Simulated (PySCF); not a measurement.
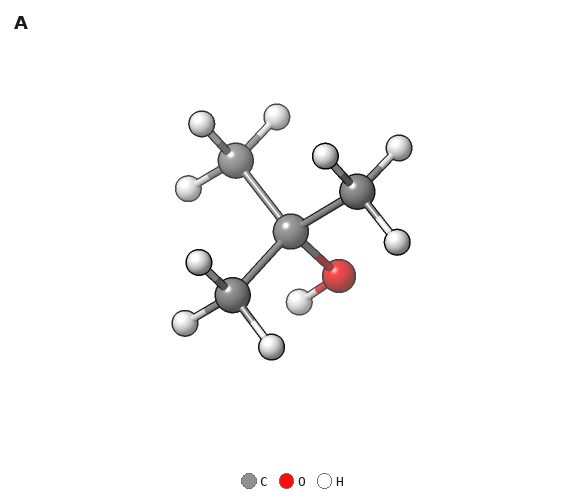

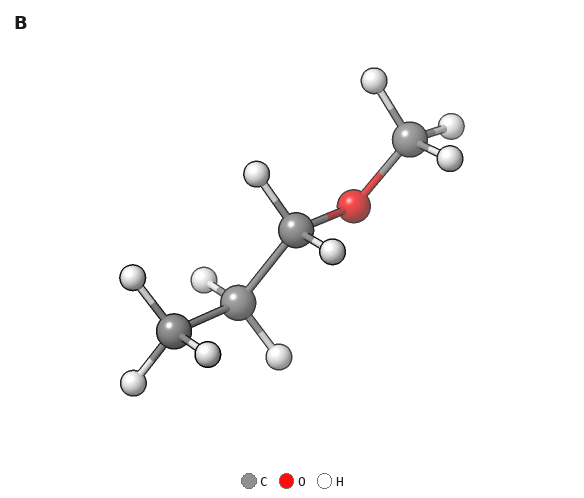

Atoms fade into the background with distance from the viewer. The geometry was computed by an optimisation with GFN2-xTB. No frequency run is at hand to confirm it as a minimum.

Q: Can A be turned into B by a rotation alone?

A: No. They are constitutional isomers of C4H10O: A is CC(C)(C)O, B is CCCOC

Cost: of two timed runs behind this (inputs of 15 atoms), the shorter needed 10 s of wall time and the longer 22 s, on one thread (processor not recorded).
